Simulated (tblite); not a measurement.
## Molecular dynamics, with input and output: C$_{6}$H$_{5}$ClO (part 1 of 2)

The run: molecular dynamics of C$_{6}$H$_{5}$ClO, SMILES Oc1ccccc1Cl. Method and program: GFN2-xTB Langevin dynamics, gas phase (tblite 0.8.0).

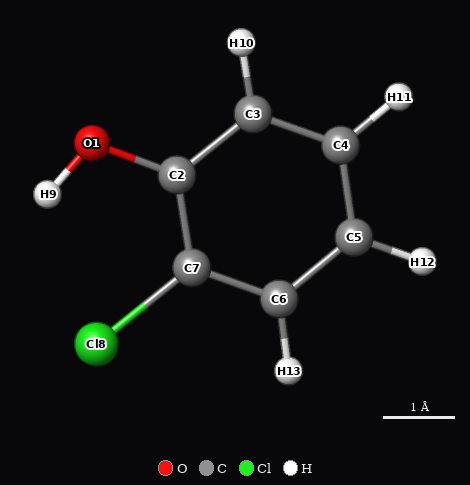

**Figure 1.** The structure as given in the input (ball-and-stick view, seen at a tilt; atoms are numbered from 1 in the order of the input).

Summary:

| quantity | value |
| --- | --- |
| outcome | finished |
| mean temperature over the second half | 286 K |
| trajectory | 25 frames kept, 12600 fs |
| hardware | 1 CPU thread, shared host |
| wall time | 63 s |
| peak memory | 0.41 GiB |

The input:
```
{"job": {"dt": 1.5, "steps": 8000, "equilibration": 400, "friction": 0.005, "h_mass": 4.0, "temperature": 300, "xc": "GFN2-xTB", "basis": "xTB", "kind": "md"}, "charge": 0, "multiplicity": 1}
O     -1.825190    -2.014508     1.578984
C     -1.467972    -1.418753     0.423614
C     -0.221957    -0.806628     0.324351
C      0.163444    -0.189819    -0.850199
C     -0.683739    -0.171387    -1.945595
C     -1.926404    -0.776257    -1.866587
C     -2.308737    -1.391904    -0.690342
Cl    -3.871149    -2.161955    -0.568113
H     -2.715250    -2.387275     1.474632
H      0.424850    -0.830256     1.186444
H      1.133482     0.279263    -0.909684
H     -0.382172     0.310866    -2.862010
H     -2.597295    -0.771427    -2.711502
```

The first line tells a small driver script what to run in tblite; the rest is the geometry in Å.

Run as:
```bash
OMP_NUM_THREADS=1 python <driver script> task.json out
```

Output:
```
t/fs     T/K   E - E0/eV
     0.0    250.7    -0.0000
   525.0    304.1     0.3740
  1050.0    373.5     0.2921
  1575.0    291.2     0.4026
  2100.0    266.2     0.3793
  2625.0    421.8     0.4113
  3150.0    427.8     0.3462
  3675.0    344.3     0.3548
  4200.0    284.9     0.3506
  4725.0    290.6     0.4845
  5250.0    400.7     0.4322
  5775.0    172.3     0.5781
  6300.0    327.3     0.4915
  6825.0    138.9     0.2391
  7350.0    294.6     0.3882
  7875.0    347.4     0.3490
  8400.0    267.8     0.5366
  8925.0    434.8     0.3592
  9450.0    222.1     0.3802
  9975.0    281.4     0.5024
 10500.0    306.3     0.5638
 11025.0    265.5     0.5056
 11550.0    269.4     0.3841
 12075.0    217.1     0.4843
 12600.0    348.1     0.3652
```

Trajectory as extended XYZ (Å, eV, eV/Å), 25 frames, from step=0 to step=8400:
```
13
Properties=species:S:1:pos:R:3:forces:R:3 step=0 time_fs=0.0 energy=-653.27012 temperature=250.7
O    -1.8252   -2.0145    1.5790    0.0000  -0.0010   0.0000
C    -1.4680   -1.4188    0.4236    0.0000   0.0000   0.0000
C    -0.2220   -0.8066    0.3244    0.0000   0.0000   0.0010
C     0.1634   -0.1898   -0.8502    0.0000  -0.0010   0.0010
C    -0.6837   -0.1714   -1.9456    0.0020  -0.0020  -0.0010
C    -1.9264   -0.7763   -1.8666   -0.0010   0.0030   0.0010
C    -2.3087   -1.3919   -0.6903    0.0000  -0.0030  -0.0030
Cl   -3.8711   -2.1620   -0.5681    0.0000   0.0010   0.0000
H    -2.7152   -2.3873    1.4746    0.0000   0.0000   0.0000
H     0.4248   -0.8303    1.1864    0.0020   0.0010   0.0010
H     1.1335    0.2793   -0.9097   -0.0020   0.0020  -0.0020
H    -0.3822    0.3109   -2.8620    0.0000  -0.0010   0.0000
H    -2.5973   -0.7714   -2.7115    0.0000   0.0010   0.0000
13
Properties=species:S:1:pos:R:3:forces:R:3 step=350 time_fs=525.0 energy=-652.89611 temperature=304.1
O    -1.2957   -2.5500    1.3585   -0.3130   0.1300  -1.2780
C    -1.0435   -1.6564    0.3379    0.1460  -0.6700  -0.0340
C    -0.2749   -0.5427    0.6315   -0.2000   1.2530   1.6200
C     0.0704    0.4243   -0.3077   -0.3550   0.3610   0.5510
C    -0.3715    0.2244   -1.6029   -0.0380   0.5540  -0.7830
C    -1.1249   -0.8923   -1.9721   -0.6460  -0.0150  -0.4280
C    -1.4737   -1.8413   -1.0005    0.8550   0.4860   0.3410
Cl   -2.3182   -3.3212   -1.3133   -0.2060   0.0540  -0.3310
H    -1.7629   -3.3381    0.9852    0.3200   0.6700   0.2230
H    -0.1402   -0.2822    1.7175    0.2220  -0.6560  -1.1600
H     0.5405    1.3808    0.0540   -0.3450  -1.2570  -0.6990
H    -0.1922    0.9956   -2.3727    0.0010  -0.5440   0.4810
H    -1.5264   -0.9091   -3.0329    0.5600  -0.3660   1.4970
13
Properties=species:S:1:pos:R:3:forces:R:3 step=700 time_fs=1050.0 energy=-652.97800 temperature=373.5
O    -0.7752   -2.8545    0.6161    0.6840  -0.1450  -0.7560
C    -0.5829   -1.7198   -0.1503   -0.5490  -1.5280   2.8280
C    -0.4547   -0.5044    0.5063    0.3310   0.5520  -0.3150
C    -0.3008    0.6388   -0.2603   -0.1740  -2.2620  -1.7060
C    -0.3410    0.5413   -1.6652   -0.4490  -0.0640   0.8350
C    -0.5480   -0.6868   -2.2722    0.6230   0.6960  -0.6030
C    -0.5691   -1.8168   -1.4942   -0.0820  -0.3010  -1.7420
Cl   -0.5437   -3.3982   -2.2428   -0.1310   0.0350  -0.0330
H    -0.5978   -3.6573    0.0468   -0.3500   0.9390   0.5730
H    -0.3729   -0.4631    1.5816   -0.1920  -0.1420  -0.0840
H    -0.0332    1.5230    0.1732    0.2920   2.0730   1.0250
H    -0.2728    1.4429   -2.2449    0.0550   0.0420  -0.1740
H    -0.5531   -0.7828   -3.3525   -0.0580   0.1040   0.1510
13
Properties=species:S:1:pos:R:3:forces:R:3 step=1050 time_fs=1575.0 energy=-652.86753 temperature=291.2
O    -2.2862   -2.7233   -0.6158   -0.0710  -0.2450  -0.1670
C    -1.4203   -1.9504   -1.2902    1.6200  -0.4190  -0.8430
C    -1.1223   -0.6592   -0.8640   -0.4850   0.6020  -0.6390
C    -0.1323    0.1236   -1.4736   -1.2320  -3.1350  -0.7300
C     0.6163   -0.4507   -2.4813    1.4660   0.5640   0.6230
C     0.4264   -1.7571   -2.8580    0.1140  -0.0960  -0.5550
C    -0.6098   -2.4857   -2.3515   -0.8240   0.1250   1.3950
Cl   -0.7385   -4.1500   -2.8667   -0.3710   0.0620   0.2260
H    -2.1117   -3.6383   -0.9001   -0.3050   0.0850   0.0480
H    -1.8061   -0.2348   -0.1465    0.2070   0.0300   0.2840
H     0.0208    1.1068   -1.2884    0.2720   2.5060   1.0220
H     1.5503    0.0641   -2.7417   -0.6220  -0.1570  -0.4610
H     1.0558   -2.2363   -3.5839    0.2300   0.0780  -0.2040
13
Properties=species:S:1:pos:R:3:forces:R:3 step=1400 time_fs=2100.0 energy=-652.89082 temperature=266.2
O    -3.4075   -2.0045   -2.3017   -0.2970   0.4820   0.1590
C    -2.0704   -1.8652   -2.3985   -0.3040  -0.4370  -0.0590
C    -1.4551   -0.6603   -2.1271    1.7650   0.3010  -0.0310
C    -0.0342   -0.5991   -2.1847   -0.2710   2.4490   0.3070
C     0.6618   -1.6566   -2.6836    1.3060  -0.5100   0.1320
C     0.0641   -2.8785   -2.9233   -0.6290   0.0800   0.2470
C    -1.3098   -2.9895   -2.7423    1.3380   0.3830   0.0310
Cl   -2.0600   -4.5191   -2.8437   -0.4020  -0.6460  -0.1730
H    -3.6418   -2.9376   -2.4161    0.0090  -0.0640  -0.0680
H    -2.0411    0.2115   -1.9003   -0.0600  -0.0480   0.2110
H     0.5975    0.3651   -1.8888   -1.7470  -1.9030  -0.6470
H     1.7502   -1.6375   -2.8099   -0.4440   0.2780   0.1380
H     0.7187   -3.6971   -3.1506   -0.2650  -0.3670  -0.2460
13
Properties=species:S:1:pos:R:3:forces:R:3 step=1750 time_fs=2625.0 energy=-652.85883 temperature=421.8
O    -3.4456   -3.0155   -2.7221    0.1070  -0.4750  -0.1470
C    -2.3215   -2.5963   -2.1338    0.4200   0.3950   0.9400
C    -2.1354   -1.2285   -2.0398   -0.1450   0.1610  -0.3960
C    -0.9931   -0.6616   -1.5486    0.9660  -1.9360   1.7030
C    -0.0850   -1.5312   -0.8984    0.8370  -0.7350  -0.7630
C    -0.2434   -2.9496   -0.9233   -0.4710   2.2180   0.5090
C    -1.4068   -3.4269   -1.4667   -0.3270  -0.6880  -0.5190
Cl   -1.7131   -5.1647   -1.3228   -0.1440   0.3500  -0.3130
H    -3.2653   -3.9503   -2.8226   -0.6310  -0.7670  -0.1850
H    -2.9286   -0.6075   -2.3879   -0.3330   0.2480  -0.4270
H    -0.9391    0.3870   -1.4650    0.3950   0.8070  -0.0040
H     0.8912   -1.2209   -0.4944   -0.7740   0.3090  -0.1530
H     0.3991   -3.5931   -0.3425    0.1000   0.1130  -0.2450
13
Properties=species:S:1:pos:R:3:forces:R:3 step=2100 time_fs=3150.0 energy=-652.92387 temperature=427.8
O    -3.3441   -3.7722   -2.7116   -0.0220  -0.0510   0.0590
C    -2.7084   -2.7861   -2.0504    0.1670   0.4950   0.0920
C    -2.8230   -1.4323   -2.4002   -2.0530  -0.4650  -1.5240
C    -2.2698   -0.4594   -1.6242    1.1920   1.1890   0.9650
C    -1.5374   -0.7886   -0.4587   -0.4670   0.2230  -0.4300
C    -1.3522   -2.1303   -0.1135   -0.3980   1.7990   0.4220
C    -1.9251   -3.0437   -0.9302   -0.3940  -1.6350  -0.5200
Cl   -1.7547   -4.7198   -0.4626   -0.0300  -0.3620   0.0110
H    -3.2295   -4.6190   -2.2246    0.0790   0.4500  -0.2410
H    -3.5785   -1.1797   -3.2250    1.4280  -0.3370   1.0500
H    -2.3291    0.6268   -1.8958   -0.1830  -1.2390   0.2440
H    -1.2375    0.0392    0.1791    0.2170  -0.4110  -0.0970
H    -0.9823   -2.4840    0.8340    0.4630   0.3420  -0.0320
13
Properties=species:S:1:pos:R:3:forces:R:3 step=2450 time_fs=3675.0 energy=-652.91535 temperature=344.3
O    -3.9733   -3.6729   -2.2675    0.3090   0.2710   0.2050
C    -3.5087   -2.5989   -1.6001    1.2190   0.5700   1.3260
C    -3.9433   -1.2713   -1.8370    0.5750  -1.1280   1.0680
C    -3.4862   -0.2565   -0.9985    0.3240  -0.5820  -0.3390
C    -2.5402   -0.5308   -0.0416    0.0900   0.2300   0.6770
C    -2.1301   -1.8021    0.2711    0.7180  -0.7490  -0.6880
C    -2.5151   -2.8381   -0.5605   -1.5540   0.7350  -0.5990
Cl   -1.9850   -4.4648   -0.2093   -0.1390   0.0600  -0.2140
H    -3.4992   -4.3963   -1.8139   -0.3170  -0.3440  -0.4600
H    -4.6744   -1.1556   -2.5955   -0.4180   0.3110  -0.4030
H    -3.7507    0.7747   -0.9983   -0.5990   0.3490  -0.7780
H    -2.1273    0.2651    0.5447   -0.0650   0.3440   0.2370
H    -1.3946   -1.9637    1.0485   -0.1430  -0.0660  -0.0320
13
Properties=species:S:1:pos:R:3:forces:R:3 step=2800 time_fs=4200.0 energy=-652.91952 temperature=284.9
O    -4.6735   -3.4626   -1.4237    0.7360  -0.2470   0.3070
C    -3.4940   -2.9899   -0.8564   -1.8880  -0.3850  -0.6530
C    -2.9352   -1.7829   -1.3040   -0.2260   0.0120   0.2940
C    -1.8561   -1.2465   -0.6200   -0.3380   0.8560  -1.2500
C    -1.3467   -1.9228    0.4569    1.0340   1.8320  -0.5450
C    -1.8869   -3.0706    0.8750    0.6120  -1.9510   1.2150
C    -2.9631   -3.6589    0.2236    1.0080   0.5010   0.9340
Cl   -3.5813   -5.0800    0.9762   -0.4730  -0.3590  -0.3510
H    -4.9362   -4.3300   -1.0173    0.4520   0.9390  -0.2610
H    -3.4300   -1.2369   -2.0994    0.1490  -0.2850   0.0430
H    -1.3900   -0.2939   -0.9380   -0.4980  -0.7090   0.1420
H    -0.5060   -1.4771    0.9444    0.3330  -0.0240   0.3920
H    -1.3176   -3.5405    1.6933   -0.9000  -0.1790  -0.2690
13
Properties=species:S:1:pos:R:3:forces:R:3 step=3150 time_fs=4725.0 energy=-652.78564 temperature=290.6
O    -4.2505   -4.2671   -1.1039   -0.1290  -0.4850  -0.6180
C    -3.5197   -3.2819   -0.5965    0.1230   2.0270  -1.0490
C    -3.0757   -2.2048   -1.4711   -1.8710  -3.0690  -0.5060
C    -2.4248   -1.1843   -0.9358    1.8280   3.0090   0.1400
C    -2.2082   -0.9737    0.4513    0.4950  -0.2830  -1.6660
C    -2.6675   -1.9596    1.2512    0.2630  -2.0250   1.8320
C    -3.2793   -3.1515    0.7529    0.7170   2.0460  -0.4000
Cl   -3.7550   -4.4142    1.7768   -0.2620  -0.6440   0.7980
H    -4.5759   -4.8090   -0.3763   -0.0760  -0.3090   0.1960
H    -3.3289   -2.2812   -2.5608    0.4490  -0.0290   1.2580
H    -1.9761   -0.4444   -1.6344   -0.4720  -0.3400   0.5490
H    -1.5398   -0.1685    0.7544   -0.6230  -0.2300   0.1610
H    -2.3988   -2.0033    2.3285   -0.4410   0.3330  -0.6940
13
Properties=species:S:1:pos:R:3:forces:R:3 step=3500 time_fs=5250.0 energy=-652.83790 temperature=400.7
O    -3.6460   -3.6108   -2.2548   -0.5740  -1.7590  -0.0310
C    -3.3389   -2.9559   -1.1287    0.3180  -0.2490  -1.1840
C    -2.7915   -1.7179   -1.3158    1.3060   0.9980   0.6830
C    -2.3673   -0.9904   -0.2052   -0.5800   1.8920  -1.5770
C    -2.6108   -1.4607    1.0289   -1.6110  -0.6790   2.2690
C    -3.2814   -2.6863    1.2344    1.5880   0.3720   0.7570
C    -3.4807   -3.4672    0.1437   -1.0680  -0.7670   0.0110
Cl   -4.2070   -5.0504    0.3158    0.0400  -0.0810  -0.0560
H    -3.9416   -4.5398   -2.0293    0.2200   1.0130  -0.2140
H    -2.5211   -1.3643   -2.2870   -0.3670   0.0200  -0.4260
H    -2.1197    0.0924   -0.3318    0.3340  -1.1960   0.0330
H    -2.5661   -0.8211    1.8969    0.5340   0.0390   0.0650
H    -3.4031   -3.1134    2.2316   -0.1390   0.3970  -0.3280
13
Properties=species:S:1:pos:R:3:forces:R:3 step=3850 time_fs=5775.0 energy=-652.69198 temperature=172.3
O    -2.8924   -3.3367   -2.5116    0.3240   1.1560  -0.4670
C    -3.1648   -2.5339   -1.4772    0.2180   1.6740  -0.2460
C    -2.8318   -1.1655   -1.4008    0.3740   0.0010   0.1400
C    -2.9736   -0.4942   -0.1486    0.4980   0.1240  -2.7650
C    -3.5364   -1.1488    0.9061    1.1770   1.1670   1.3200
C    -3.9058   -2.4699    0.8012   -0.7300   0.8710   2.0570
C    -3.8406   -3.0667   -0.3890   -0.1560  -1.9960  -1.0240
Cl   -4.4804   -4.7098   -0.6974   -0.0210   0.1490   0.6970
H    -3.2312   -4.1721   -2.1957   -0.1490  -1.0430  -0.3790
H    -2.3911   -0.6568   -2.3027   -0.4380  -0.6580   1.2090
H    -2.6009    0.5360   -0.1758   -0.4120  -0.4430   0.5060
H    -3.4843   -0.6826    1.9085   -0.3350  -0.2480  -0.7230
H    -4.2620   -2.8505    1.7439   -0.3490  -0.7540  -0.3250
13
Properties=species:S:1:pos:R:3:forces:R:3 step=4200 time_fs=6300.0 energy=-652.77862 temperature=327.3
O    -4.3111   -3.1172   -3.1636   -0.6250  -0.9290  -1.1940
C    -3.7829   -2.6668   -2.0401    0.7880   1.6130   0.6010
C    -3.1320   -1.3979   -2.0588    0.6120  -0.1720  -0.7220
C    -2.6476   -0.8176   -0.8726    0.4140   0.6230  -2.1860
C    -2.7807   -1.4953    0.3012   -0.0130  -0.5740  -0.4570
C    -3.3229   -2.7620    0.3111    0.3340   0.8130  -0.2700
C    -3.8345   -3.3358   -0.8225   -0.2850   0.5210   0.0990
Cl   -4.7526   -4.7586   -0.6333   -0.3350  -0.9940  -0.2700
H    -4.7508   -3.9993   -3.0888    0.4130   0.6710   0.3380
H    -2.8811   -0.9312   -3.0769   -0.7460  -0.6790   1.6780
H    -2.0713    0.1252   -0.9938   -0.6850  -0.6830   0.4140
H    -2.4228   -1.1850    1.2301    0.5950   0.9400   1.0100
H    -3.2402   -3.2131    1.2494   -0.4670  -1.1490   0.9590
```

Hardware used: one thread of AMD EPYC 7B13. The machine was shared with other jobs.
